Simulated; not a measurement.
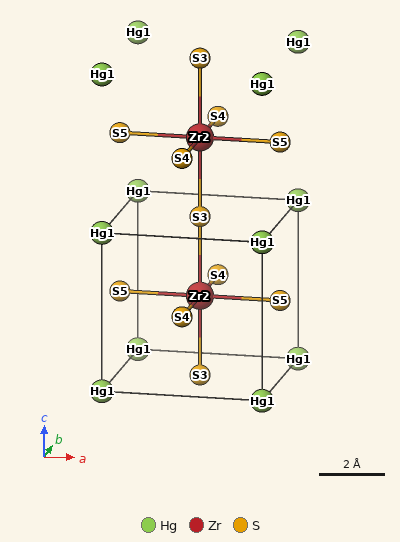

Fig. 1: The structure as given in the input (ball-and-stick view of the cell of the calculation, repeated 1 × 1 × 2, seen slightly off an axis; atoms are numbered from 1 in the order of the input).

## Two runs on ZrHgS3

System: ZrHgS3 (5 atoms in the cell).
Method of run 1: DFT PBEsol, scalar-relativistic, plane waves, PAW, no spin polarisation.

Text and figures count atoms from 1; the logs count them from 0 in places.

The input, run 1:
```yaml
crystal:
  lattice:
    - [5.12, 0.0, 0.0]
    - [0.0, 5.12, 0.0]
    - [0.0, 0.0, 5.12]
  atoms:
    - { symbol: Hg, position: [0.0, 0.0, 0.0] }
    - { symbol: Zr, position: [0.5, 0.5, 0.5] }
    - { symbol: S, position: [0.5, 0.5, 0.0] }
    - { symbol: S, position: [0.5, 0.0, 0.5] }
    - { symbol: S, position: [0.0, 0.5, 0.5] }
basis:
  ecutwfc: 420
kpoints:
  mp_grid: { grid: [4, 4, 4] }
hamiltonian:
  xc: pbesol
scf:
  occupations: { method: gaussian, width: 0.05 }
output:
  forces: true
  stress: true
  eigenvalues: true
```

Command:
```bash
dft run input.yaml --threads 1 --pin off --max-ram 1280MiB --backend cpu --events-out ev --progress --plain --runs-dir out
```

Hardware: 1 thread of an Arm (aarch64) CPU, shared host.

Output, shortened to warnings, some set-up lines, iterations and results (run 1):
```
Basis set: ecut = 420 eV, 2601 PW (Γ), exchange–correlation on 72×72×72 points (8 copies of the dense FFT grid, shifted against one another)
Symmetry: 48 space group operations
k-points: 10 of 64
Initial density: superposition of atomic densities (neutral atoms: chi_scale 0, normalization atom), corrected by the library's trained network
[...]
SCF iter   1: F=—  HF=-20453.357949 eV  |F-HF|=—  |Δ(HF+E_count)|=         —  Δρ=6.91e-3  dr2=1.22e-1  ethr=1.77e-3  ⟨swp⟩=5.4  Hψ=1134  notcnv=0
SCF iter   2: F=—  HF=-20453.339354 eV  |F-HF|=—  |Δ(HF+E_count)|=   1.86e-2  Δρ=3.16e-3  dr2=3.28e-2  ethr=2.44e-4  ⟨swp⟩=2.5  Hψ=546  notcnv=0  defer=5
SCF iter   3: F=—  HF=-20453.337183 eV  |F-HF|=—  |Δ(HF+E_count)|=   2.17e-3  Δρ=2.38e-3  dr2=1.51e-2  ethr=6.56e-5  ⟨swp⟩=2.0  Hψ=480  notcnv=0  defer=5
SCF iter   4: F=—  HF=-20453.334252 eV  |F-HF|=—  |Δ(HF+E_count)|=   2.93e-3  Δρ=9.50e-4  dr2=2.81e-3  ethr=3.02e-5  ⟨swp⟩=2.0  Hψ=464  notcnv=0  defer=5
SCF iter   5: F=—  HF=-20453.333646 eV  |F-HF|=—  |Δ(HF+E_count)|=   6.06e-4  Δρ=2.88e-4  dr2=2.04e-4  ethr=5.61e-6  ⟨swp⟩=2.0  Hψ=392  notcnv=0  defer=5
SCF iter   6: F=—  HF=-20453.333634 eV  |F-HF|=—  |Δ(HF+E_count)|=   1.21e-5  Δρ=1.75e-4  dr2=6.49e-5  ethr=4.07e-7  ⟨swp⟩=3.0  Hψ=586  notcnv=0  defer=5
SCF iter   7: F=—  HF=-20453.333761 eV  |F-HF|=—  |Δ(HF+E_count)|=   1.27e-4  Δρ=3.32e-5  dr2=1.06e-6  ethr=1.30e-7  ⟨swp⟩=2.3  Hψ=455  notcnv=0  defer=5
SCF iter   8: F=-20453.333762 eV  HF=-20453.333762 eV  |F-HF|=1.29e-8  |Δ(HF+E_count)|=   9.31e-7  Δρ=4.27e-6  dr2=2.57e-8  ethr=2.00e-10  ⟨swp⟩=4.9  Hψ=1377  notcnv=0
SCF 1 converged in 8 iterations: F = -20453.333762 eV  dr2 = 2.57e-8
SCF converged after 8 iterations
Free energy (F): -20453.333762 eV
Harris-Foulkes:  -20453.333762 eV  (|F-HF|=1.29e-8)
Internal energy: -20453.324610 eV  (E = F + TS)
E sigma→0 (E₀):  -20453.329186 eV
Entropy (-TS):   -0.009152 eV (-1.830 meV/atom)
Fermi energy:    5.459514 eV
--- Per-component energies (eV) ---
  E_band       = -727.641173
  E_kinetic    = 1246.585812
  E_local      = -4752.362747  (includes V_loc(G=0)·N_el)
  E_nonlocal   = 243.483315
  E_hartree    = 1890.739286
  E_xc         = -661.048602
  E_vxc        = -705.063445  (∫ρ·V_xc dr)
  E_paw        = -14453.723750  (= ΣΔE_a)
  E_vpaw       = -541.757371  (= ΣTr[D̂ρ^β])
  E_aug_tail   = 0.000920  (compensation charges beyond the density's cutoff)
  E_ewald      = -3967.679063
  E_core_change = 0.680220  (= ΣΔE_core)
  E_smearing   = -0.009152  (= −TS)
  E_closure    = 0.000000  (closes the sum)
  Σ components = -20453.333762   (vs F -20453.333762, Δ=0.00e0)
--- Forces (eV/Å), atoms counted from 1 ---
  atom   1  Hg    -0.00000000     0.00000000     0.00000000
  atom   2  Zr     0.00000000     0.00000000    -0.00000000
  atom   3  S      0.00000000    -0.00000000     0.00000000
  atom   4  S     -0.00000000    -0.00000000    -0.00000000
  atom   5  S      0.00000000     0.00000000     0.00000000
  max |Σ_I F_I| component: 3.44e-29 eV/Å
--- Stress (GPa, compression-positive) ---
       -5.922026       0.000000       0.000000
        0.000000      -5.922026       0.000000
        0.000000      -0.000000      -5.922026
  P = ⅓ Tr σ = -5.9220 GPa (-59.220 kbar)
```

The input of run 2 differs as follows (lines with − go, lines with + come):
```diff
-    - [5.12, 0.0, 0.0]
-    - [0.0, 5.12, 0.0]
-    - [0.0, 0.0, 5.12]
+    - [4.9434612061, 0.0, 0.0]
+    - [0.0, 4.9434612061, 0.0]
+    - [0.0, 0.0, 4.9434612061]
```

Predict how the results change.

With the same functional and potentials, run 2 lies 54.2 meV per atom lower. The pressure goes from −5.92 to 0.06 GPa. The volume per atom goes from 26.84 to 24.16 Å³. The SCF takes 7 iterations against 8. The plane waves at Γ go from 2601 to 2373.

Output, shortened to warnings, some set-up lines, iterations and results (run 2):
```
Basis set: ecut = 420 eV, 2373 PW (Γ), exchange–correlation on 72×72×72 points (8 copies of the dense FFT grid, shifted against one another)
Symmetry: 48 space group operations
k-points: 10 of 64
Initial density: superposition of atomic densities (neutral atoms: chi_scale 0, normalization atom), corrected by the library's trained network
[...]
SCF iter   1: F=—  HF=-20453.621458 eV  |F-HF|=—  |Δ(HF+E_count)|=         —  Δρ=6.14e-3  dr2=7.75e-2  ethr=1.77e-3  ⟨swp⟩=5.7  Hψ=1146  notcnv=0
SCF iter   2: F=—  HF=-20453.609171 eV  |F-HF|=—  |Δ(HF+E_count)|=   1.23e-2  Δρ=3.22e-3  dr2=2.23e-2  ethr=1.55e-4  ⟨swp⟩=1.1  Hψ=382  notcnv=0
SCF iter   3: F=—  HF=-20453.604456 eV  |F-HF|=—  |Δ(HF+E_count)|=   4.72e-3  Δρ=4.09e-4  dr2=2.18e-4  ethr=4.47e-5  ⟨swp⟩=2.0  Hψ=462  notcnv=0
SCF iter   4: F=—  HF=-20453.604465 eV  |F-HF|=—  |Δ(HF+E_count)|=   9.23e-6  Δρ=1.10e-4  dr2=3.63e-5  ethr=4.37e-7  ⟨swp⟩=2.4  Hψ=451  notcnv=0
SCF iter   5: F=—  HF=-20453.604549 eV  |F-HF|=—  |Δ(HF+E_count)|=   8.35e-5  Δρ=3.01e-5  dr2=2.55e-6  ethr=7.25e-8  ⟨swp⟩=2.6  Hψ=419  notcnv=0
SCF iter   6: F=—  HF=-20453.604549 eV  |F-HF|=—  |Δ(HF+E_count)|=   2.30e-7  Δρ=9.84e-6  dr2=2.01e-7  ethr=5.09e-9  ⟨swp⟩=2.4  Hψ=452  notcnv=0
SCF iter   7: F=-20453.604549 eV  HF=-20453.604549 eV  |F-HF|=7.62e-9  |Δ(HF+E_count)|=   3.59e-8  Δρ=2.89e-6  dr2=1.34e-8  ethr=2.00e-10  ⟨swp⟩=6.7  Hψ=1148  notcnv=0
SCF 1 converged in 7 iterations: F = -20453.604549 eV  dr2 = 1.34e-8
SCF converged after 7 iterations
Free energy (F): -20453.604549 eV
Harris-Foulkes:  -20453.604549 eV  (|F-HF|=7.62e-9)
Internal energy: -20453.597440 eV  (E = F + TS)
E sigma→0 (E₀):  -20453.600994 eV
Entropy (-TS):   -0.007109 eV (-1.422 meV/atom)
Fermi energy:    6.755461 eV
--- Per-component energies (eV) ---
  E_band       = -667.421228
  E_kinetic    = 1255.199480
  E_local      = -4535.852810  (includes V_loc(G=0)·N_el)
  E_nonlocal   = 243.961044
  E_hartree    = 1810.485391
  E_xc         = -664.726727
  E_vxc        = -709.932179  (∫ρ·V_xc dr)
  E_paw        = -14453.973814  (= ΣΔE_a)
  E_vpaw       = -541.773093  (= ΣTr[D̂ρ^β])
  E_aug_tail   = 0.000914  (compensation charges beyond the density's cutoff)
  E_ewald      = -4109.371138
  E_core_change = 0.680220  (= ΣΔE_core)
  E_smearing   = -0.007109  (= −TS)
  E_closure    = -0.000000  (closes the sum)
  Σ components = -20453.604549   (vs F -20453.604549, Δ=0.00e0)
--- Forces (eV/Å), atoms counted from 1 ---
  atom   1  Hg    -0.00000000     0.00000000     0.00000000
  atom   2  Zr     0.00000000    -0.00000000     0.00000000
  atom   3  S     -0.00000000    -0.00000000     0.00000000
  atom   4  S     -0.00000000     0.00000000    -0.00000000
  atom   5  S      0.00000000    -0.00000000     0.00000000
  max |Σ_I F_I| component: 7.56e-29 eV/Å
--- Stress (GPa, compression-positive) ---
        0.057086      -0.000000       0.000000
        0.000000       0.057086       0.000000
        0.000000       0.000000       0.057086
  P = ⅓ Tr σ = 0.0571 GPa (0.571 kbar)
```

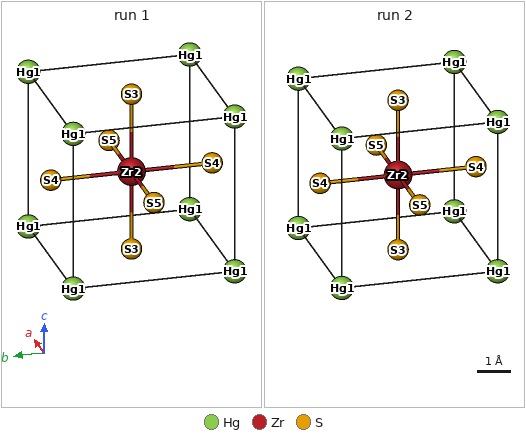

Fig. 2: The two input geometries at one scale (ball-and-stick view of the cell of the calculation, seen at an oblique angle). No atom moves by more than 0.005 Å relative to the cell. The volume changes by −10.0 %, with a = b = c 5.120 → 4.943 Å (−3.4 %). Among the contacts that change: Zr2–S3 2.560 → 2.472 Å.

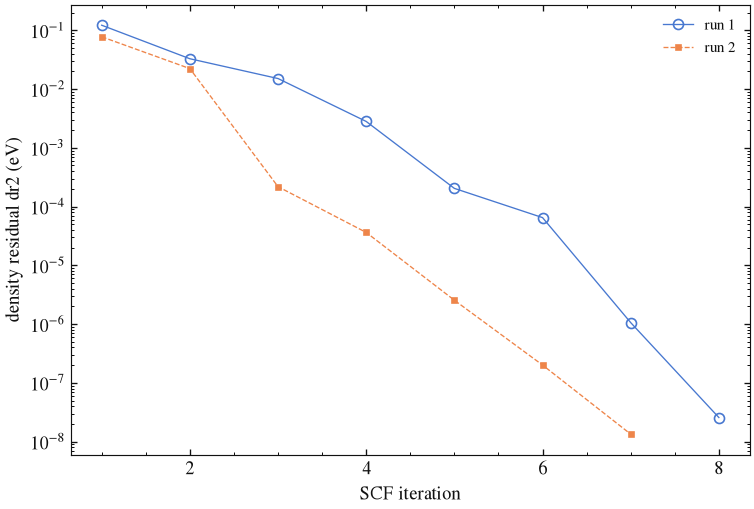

Fig. 3: Convergence of the two runs: density residual dr2 against the SCF iteration. Run 1 takes 8 iterations in all, and run 2 takes 7.

The two runs side by side:

| quantity | run 1 | run 2 |
| --- | --- | --- |
| outcome | converged | converged |
| free energy per atom (eV) | −4090.6668 | −4090.7209 |
| energy per atom, smearing taken to zero (eV) | −4090.6658 | −4090.7202 |
| gap on the mesh (eV) | 0.00 | 0.00 |
| pressure (GPa) | −5.92 | 0.06 |
| volume per atom (Å³) | 26.84 | 24.16 |
| largest force (eV/Å) | 0.000 | 0.000 |
| SCF iterations | 8 | 7 |
| irreducible k-points | 10 | 10 |
| plane waves at Γ | 2601 | 2373 |
| wall time (shared host) | 6.1 s | 5.4 s |

For both runs: Spin–orbit coupling is left out, which matters for Hg. For run 1: The cell is under a tension of 5.9 GPa at this level, so it is not at its equilibrium volume.
